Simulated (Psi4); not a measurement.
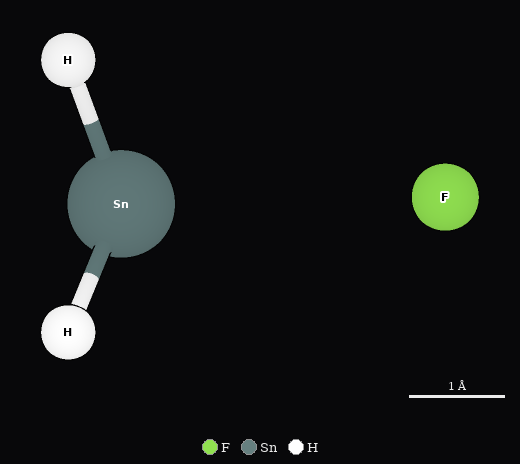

*The structure (ball-and-stick view, seen on its broad side). Sticks mark near contacts.*

Bond lengths as drawn: H–Sn 1.73 Å.

SnH$_{2}$F: single-point calculation (part 1 of 2)

System: SnH$_{2}$F, multiplicity 2.
Method: PBE0/def2-TZVP, UKS, dispersion D4, core potentials def2 (Psi4 1.11).

**Log**
```
Psi4 1.11 release

   => Loading Basis Set <=

    Name: DEF2-TZVP
    Role: ORBITAL
    Keyword: BASIS

    !!!  WARNING: ECP capability is in beta. Please check occupations closely.  !!!

         ---------------------------------------------------------
                                   SCF
                              UHF Reference
                        1 Threads,   1525 MiB Core
         ---------------------------------------------------------

  ==> Geometry <==

    Molecular point group: c1
    Full point group: C1

    Geometry (in Angstrom), charge = 0, multiplicity = 2:

       Center              X                  Y                   Z               Mass
    ------------   -----------------  -----------------  -----------------  -----------------
         F            0.010583178360     0.006328589202    -3.014096102569    18.998403162730
         SN           0.010583178360     0.006328589202     0.463102897431   119.902201630000
         H            0.010583178360    -1.673530396456     0.861192716139     1.007825032230
         H           -1.469179490015     0.801310676240     0.861284786543     1.007825032230

  Running in c1 symmetry.

  Rotational constants: A =      2.98098  B =      0.08375  C =      0.08263 [cm^-1]
  Rotational constants: A =  89367.52667  B =   2510.79341  C =   2477.26152 [MHz]
  Nuclear repulsion =   46.058495690181985

  Charge       = 0
  Multiplicity = 2
  Electrons    = 33
  Nalpha       = 17
  Nbeta        = 16

  ==> Algorithm <==

  SCF Algorithm Type is DF.
  DIIS enabled.
  MOM disabled.
  Fractional occupation disabled.
  Guess Type is SAD.
  Energy threshold   = 1.00e-06
  Density threshold  = 1.00e-06
  Integral threshold = 1.00e-12

  ==> Primary Basis <==

  Basis Set: DEF2-TZVP
    Blend: DEF2-TZVP
    Number of shells: 35
    Number of basis functions: 93
    Number of Cartesian functions: 107
    Spherical Harmonics?: true
    Max angular momentum: 3

  Core potential: DEF2-TZVP
    Number of shells: 4
    Number of ECP primitives: 18
    Number of ECP core electrons: 28
    Max angular momentum: 3

   => Loading Basis Set <=

    Name: (DEF2-TZVP AUX)
    Role: JKFIT
    Keyword: DF_BASIS_SCF

  ==> Integral Setup <==

  DFHelper Memory: AOs need 0.022 GiB; user supplied 1.118 GiB.
  SCF_SUBTYPE=INCORE selected. In-core MEM_DF algorithm will be used.
  Using in-core AOs.

  ==> MemDFJK: Density-Fitted J/K Matrices <==

    J tasked:                   Yes
    K tasked:                   Yes
    wK tasked:                   No
    Memory [MiB]:              1144
    Algorithm:                 Core
    Schwarz Cutoff:           1E-12
    Mask sparsity (%):       8.6715
    Fitting Condition:        1E-10

   => Auxiliary Basis Set <=

  Basis Set: (DEF2-TZVP AUX)
    Blend: DEF2-UNIVERSAL-JKFIT
    Number of shells: 83
    Number of basis functions: 331
    Number of Cartesian functions: 442
    Spherical Harmonics?: true
    Max angular momentum: 5

  Minimum eigenvalue in the overlap matrix is 4.1943337395E-03.
  Reciprocal condition number of the overlap matrix is 9.9536076517E-04.
    Using symmetric orthogonalization.

  ==> Pre-Iterations <==

  SCF Guess: Superposition of Atomic Densities via on-the-fly atomic UHF (no occupation information).

 WARNING: Atomic UHF is not converging! Try casting from a smaller basis or call Rob at CCMST.
   -------------------------
    Irrep   Nso     Nmo
   -------------------------
     A         93      93
   -------------------------
    Total      93      93
   -------------------------

  ==> Iterations <==

                           Total Energy        Delta E     RMS |[F,P]|

   @DF-UHF iter SAD:  -311.75371151675290   -3.11754e+02   0.00000e+00
   @DF-UHF iter   1:  -313.68745768416420   -1.93375e+00   6.36659e-03 ADIIS/DIIS
   @DF-UHF iter   2:  -313.70819027696609   -2.07326e-02   6.40940e-03 ADIIS/DIIS
   @DF-UHF iter   3:  -313.81740675525941   -1.09216e-01   7.11715e-04 ADIIS/DIIS
   @DF-UHF iter   4:  -313.81996624747342   -2.55949e-03   2.30251e-04 ADIIS/DIIS
   @DF-UHF iter   5:  -313.82087375221437   -9.07505e-04   1.22705e-04 ADIIS/DIIS
   @DF-UHF iter   6:  -313.82132711907957   -4.53367e-04   6.10437e-05 DIIS
   @DF-UHF iter   7:  -313.82153257255078   -2.05453e-04   3.94174e-05 DIIS
   @DF-UHF iter   8:  -313.82161477470618   -8.22022e-05   3.42709e-05 DIIS
   @DF-UHF iter   9:  -313.82164587241505   -3.10977e-05   3.49887e-05 DIIS
   @DF-UHF iter  10:  -313.82155646002479    8.94124e-05   3.06512e-05 DIIS
   @DF-UHF iter  11:  -313.82136951504913    1.86945e-04   4.21674e-05 DIIS
   @DF-UHF iter  12:  -313.82135240762079    1.71074e-05   3.43016e-05 DIIS
   @DF-UHF iter  13:  -313.82135487295159   -2.46533e-06   1.48993e-05 DIIS
   @DF-UHF iter  14:  -313.82135609726288   -1.22431e-06   8.22139e-06 DIIS
   @DF-UHF iter  15:  -313.82135691616861   -8.18906e-07   3.02852e-06 DIIS
   @DF-UHF iter  16:  -313.82135698822174   -7.20531e-08   1.98793e-06 DIIS
   @DF-UHF iter  17:  -313.82135702277003   -3.45483e-08   8.47106e-07 DIIS
  Energy and wave function converged.

    Negative totally symmetric eigenvalue detected: -0.025387
    Wavefunction unstable!
    Lowest UHF->UHF stability eigenvalues:
       A -0.025387

    Rotating orbitals by 0.5 * pi / 2 radians along unstable eigenvector.
    Running SCF again with the rotated orbitals.
   @DF-UHF iter  18:  -313.20540228762104   -3.13205e+02   1.02100e-02 ADIIS/DIIS
   @DF-UHF iter  19:  -313.39492260406610   -1.89520e-01   1.29470e-02 ADIIS/DIIS
   @DF-UHF iter  20:  -313.78447877330893   -3.89556e-01   2.99052e-03 ADIIS/DIIS
   @DF-UHF iter  21:  -313.82813043436221   -4.36517e-02   5.21754e-04 ADIIS/DIIS
   @DF-UHF iter  22:  -313.83644322894321   -8.31279e-03   7.48716e-04 ADIIS/DIIS
   @DF-UHF iter  23:  -313.84179631777590   -5.35309e-03   6.80486e-04 ADIIS/DIIS
   @DF-UHF iter  24:  -313.82876798782002    1.30283e-02   5.72721e-04 ADIIS/DIIS
   @DF-UHF iter  25:  -313.82088612074847    7.88187e-03   6.81057e-04 ADIIS/DIIS
   @DF-UHF iter  26:  -313.82114804018511   -2.61919e-04   5.64762e-04 ADIIS/DIIS
   @DF-UHF iter  27:  -313.82049854941232    6.49491e-04   4.74401e-04 ADIIS/DIIS
   @DF-UHF iter  28:  -313.82029811467237    2.00435e-04   4.73433e-04 ADIIS/DIIS
   @DF-UHF iter  29:  -313.82078395277131   -4.85838e-04   3.35189e-04 ADIIS/DIIS
   @DF-UHF iter  30:  -313.82101286952530   -2.28917e-04   2.92216e-04 ADIIS/DIIS
   @DF-UHF iter  31:  -313.82096936395675    4.35056e-05   3.41353e-04 ADIIS/DIIS
   @DF-UHF iter  32:  -313.82086461173935    1.04752e-04   3.00183e-04 ADIIS/DIIS
   @DF-UHF iter  33:  -313.82099360226192   -1.28991e-04   2.80775e-04 ADIIS/DIIS
   @DF-UHF iter  34:  -313.82107781251386   -8.42103e-05   2.52565e-04 ADIIS/DIIS
   @DF-UHF iter  35:  -313.82125903750375   -1.81225e-04   1.89572e-04 ADIIS/DIIS
   @DF-UHF iter  36:  -313.82127946785880   -2.04304e-05   1.42953e-04 ADIIS/DIIS
   @DF-UHF iter  37:  -313.82135321207875   -7.37442e-05   1.50372e-05 DIIS
   @DF-UHF iter  38:  -313.82135307144011    1.40639e-07   2.19503e-05 DIIS
   @DF-UHF iter  39:  -313.82135576435883   -2.69292e-06   1.39429e-05 DIIS
   @DF-UHF iter  40:  -313.82135743740525   -1.67305e-06   1.02769e-05 DIIS
   @DF-UHF iter  41:  -313.82135712744059    3.09965e-07   5.55156e-06 DIIS
   @DF-UHF iter  42:  -313.82135704609846    8.13421e-08   3.82207e-07 DIIS
    Negative totally symmetric eigenvalue detected: -0.025390
    Wavefunction unstable!
    Lowest UHF->UHF stability eigenvalues:
       A -0.025390

    Negative eigenvalue similar to previous one, wavefunction
    likely to be in the same minimum.
    Modifying FOLLOW_STEP_SCALE to 0.7.
    Rotating orbitals by 0.7 * pi / 2 radians along unstable eigenvector.
    Running SCF again with the rotated orbitals.
   @DF-UHF iter  43:  -312.71345321332069   -3.12713e+02   1.28033e-02 ADIIS/DIIS
   @DF-UHF iter  44:  -313.00365381496493   -2.90201e-01   1.81700e-02 ADIIS/DIIS
   @DF-UHF iter  45:  -313.70295591705639   -6.99302e-01   5.86494e-03 ADIIS/DIIS
   @DF-UHF iter  46:  -313.81366721230643   -1.10711e-01   1.21007e-03 ADIIS/DIIS
   @DF-UHF iter  47:  -313.82199831702292   -8.33110e-03   1.77052e-04 ADIIS/DIIS
   @DF-UHF iter  48:  -313.82260000959286   -6.01693e-04   1.27831e-04 ADIIS/DIIS
   @DF-UHF iter  49:  -313.82302084508751   -4.20835e-04   1.33992e-04 ADIIS/DIIS
   @DF-UHF iter  50:  -313.82327905802254   -2.58213e-04   1.41533e-04 ADIIS/DIIS
   @DF-UHF iter  51:  -313.82224922237094    1.02984e-03   1.38813e-04 ADIIS/DIIS
   @DF-UHF iter  52:  -313.82155404871264    6.95174e-04   1.38129e-04 ADIIS/DIIS
   @DF-UHF iter  53:  -313.82121967743569    3.34371e-04   1.73118e-04 ADIIS/DIIS
   @DF-UHF iter  54:  -313.82150213890799   -2.82461e-04   1.47428e-04 ADIIS/DIIS
   @DF-UHF iter  55:  -313.82158670264391   -8.45637e-05   1.81779e-04 ADIIS/DIIS
   @DF-UHF iter  56:  -313.82115916605215    4.27537e-04   1.88408e-04 ADIIS/DIIS
   @DF-UHF iter  57:  -313.82128343817806   -1.24272e-04   1.13702e-04 ADIIS/DIIS
   @DF-UHF iter  58:  -313.82139051480647   -1.07077e-04   4.00307e-05 DIIS
   @DF-UHF iter  59:  -313.82138019642719    1.03184e-05   1.38884e-05 DIIS
   @DF-UHF iter  60:  -313.82137186256034    8.33387e-06   1.18822e-05 DIIS
   @DF-UHF iter  61:  -313.82135822433060    1.36382e-05   8.26907e-06 DIIS
   @DF-UHF iter  62:  -313.82135699171960    1.23261e-06   3.65414e-06 DIIS
   @DF-UHF iter  63:  -313.82135708941860   -9.76990e-08   7.84303e-07 DIIS
    Negative totally symmetric eigenvalue detected: -0.025309
    Wavefunction unstable!
    Lowest UHF->UHF stability eigenvalues:
       A -0.025309

    Negative eigenvalue similar to previous one, wavefunction
    likely to be in the same minimum.
    Modifying FOLLOW_STEP_SCALE to 0.8999999999999999.
    Rotating orbitals by 0.8999999999999999 * pi / 2 radians along unstable eigenvector.
    Running SCF again with the rotated orbitals.
   @DF-UHF iter  64:  -313.51776081297788   -3.13518e+02   6.75090e-03 ADIIS/DIIS
   @DF-UHF iter  65:  -313.83964460349347   -3.21884e-01   2.36496e-03 ADIIS/DIIS
   @DF-UHF iter  66:  -313.87427847743777   -3.46339e-02   9.49493e-04 ADIIS/DIIS
   @DF-UHF iter  67:  -313.87884197444851   -4.56350e-03   3.13117e-04 ADIIS/DIIS
   @DF-UHF iter  68:  -313.88048750391459   -1.64553e-03   1.50399e-04 ADIIS/DIIS
   @DF-UHF iter  69:  -313.88119743974255   -7.09936e-04   8.05484e-05 DIIS
   @DF-UHF iter  70:  -313.88153557538419   -3.38136e-04   5.64951e-05 DIIS
   @DF-UHF iter  71:  -313.88179565219912   -2.60077e-04   3.20955e-05 DIIS
   @DF-UHF iter  72:  -313.88187305130663   -7.73991e-05   1.38722e-05 DIIS
   @DF-UHF iter  73:  -313.88187961512449   -6.56382e-06   1.09605e-05 DIIS
   @DF-UHF iter  74:  -313.88188298465241   -3.36953e-06   1.05526e-05 DIIS
   @DF-UHF iter  75:  -313.88188688672182   -3.90207e-06   1.03822e-05 DIIS
   @DF-UHF iter  76:  -313.88189468697470   -7.80025e-06   1.01489e-05 DIIS
   @DF-UHF iter  77:  -313.88190404681029   -9.35984e-06   9.96123e-06 DIIS
   @DF-UHF iter  78:  -313.88192902783732   -2.49810e-05   9.46320e-06 DIIS
   @DF-UHF iter  79:  -313.88198594191533   -5.69141e-05   9.70443e-06 DIIS
   @DF-UHF iter  80:  -313.88198503603189    9.05883e-07   9.29312e-06 DIIS
   @DF-UHF iter  81:  -313.88204622435006   -6.11883e-05   2.68071e-05 DIIS
   @DF-UHF iter  82:  -313.88204863832561   -2.41398e-06   3.02350e-05 DIIS
   @DF-UHF iter  83:  -313.88204701704007    1.62129e-06   2.69136e-05 DIIS
   @DF-UHF iter  84:  -313.88205670919410   -9.69215e-06   3.22788e-05 DIIS
   @DF-UHF iter  85:  -313.88205802842498   -1.31923e-06   2.48793e-05 DIIS
   @DF-UHF iter  86:  -313.88208224573776   -2.42173e-05   5.52021e-05 DIIS
   @DF-UHF iter  87:  -313.88208482254834   -2.57681e-06   4.53260e-05 DIIS
   @DF-UHF iter  88:  -313.88208532145291   -4.98905e-07   4.37324e-05 DIIS
   @DF-UHF iter  89:  -313.88208559855150   -2.77099e-07   7.63992e-06 DIIS
   @DF-UHF iter  90:  -313.88209130246753   -5.70392e-06   3.09027e-05 DIIS
   @DF-UHF iter  91:  -313.88209396164092   -2.65917e-06   2.04845e-06 DIIS
   @DF-UHF iter  92:  -313.88209522177794   -1.26014e-06   7.47977e-06 DIIS
   @DF-UHF iter  93:  -313.88209548119318   -2.59415e-07   1.82932e-06 DIIS
   @DF-UHF iter  94:  -313.88209551158718   -3.03940e-08   1.13534e-06 DIIS
   @DF-UHF iter  95:  -313.88209553226875   -2.06816e-08   4.07940e-07 DIIS
    Wavefunction stable under totally symmetric rotations.
    Lowest totally symmetric eigenvalue: 0.003681
    Lowest UHF->UHF stability eigenvalues:
       A 0.003681

    Stability analysis over.

  ==> Post-Iterations <==

   @Spin Contamination Metric:   4.576757385E-01
   @S^2 Expected:                7.500000000E-01
   @S^2 Observed:                1.207675739E+00
   @S   Expected:                5.000000000E-01
   @S   Observed:                5.000000000E-01

    Orbital Energies [Eh]
    ---------------------

    Alpha Occupied:

       1A    -26.403751     2A     -5.863088     3A     -4.056817
       4A     -4.047936     5A     -4.046388     6A     -1.668196
       7A     -1.322759     8A     -1.317648     9A     -1.316802
      10A     -1.312944    11A     -1.307906    12A     -0.840296
      13A     -0.728620    14A     -0.728419    15A     -0.625656
      16A     -0.448670    17A     -0.314295

    Alpha Virtual:

      18A      0.007799    19A      0.111736    20A      0.117254
      21A      0.185774    22A      0.198359    23A      0.198765
      24A      0.269500    25A      0.285288    26A      0.290590
      27A      0.301447    28A      0.411612    29A      0.443416
      30A      0.493429    31A      0.586679    32A      0.642150
      33A      0.692447    34A      0.698370    35A      0.760020
      36A      0.881990    37A      0.883847    38A      0.884353
      39A      0.897966    40A      0.907158    41A      0.918766
      42A      0.934566    43A      1.023723    44A      1.088083
      45A      1.163304    46A      1.341257    47A      1.344488
      48A      1.354727    49A      1.421701    50A      1.426037
      51A      1.896427    52A      1.930053    53A      1.976158
      54A      2.008550    55A      2.165540    56A      2.172692
      57A      2.183583    58A      2.224396    59A      2.224399
      60A      2.431398    61A      2.445432    62A      2.570340
      63A      2.572335    64A      2.595798    65A      2.610135
      66A      2.617926    67A      2.627040    68A      2.706212
      69A      2.933779    70A      3.080438    71A      3.513898
      72A      3.550829    73A      3.554603    74A      3.687714
      75A      3.928563    76A      7.264785    77A      7.275154
      78A      7.275217    79A      7.307318    80A      7.307329
      81A      7.361967    82A      7.361968    83A      8.704856
      84A      8.721954    85A      8.725735    86A      8.799379
      87A      8.799407    88A     36.771325    89A     37.381091
      90A     37.458594    91A     37.513826    92A     58.017856
      93A    114.019356

    Beta Occupied:

       1A    -26.355715     2A     -5.862864     3A     -4.056769
       4A     -4.047922     5A     -4.046124     6A     -1.476248
       7A     -1.322691     8A     -1.317536     9A     -1.316624
      10A     -1.312789    11A     -1.307697    12A     -0.677740
      13A     -0.677366    14A     -0.624335    15A     -0.447048
      16A     -0.312264

    Beta Virtual:
```

Time and hardware: the Psi4 run behind this (4 atoms in its input) needed 12 s of wall time on one thread of Intel Xeon Platinum 8488C (Sapphire Rapids). The command was `psi4 input.inp input.out -n 1`. The host was shared, so the time is rough.
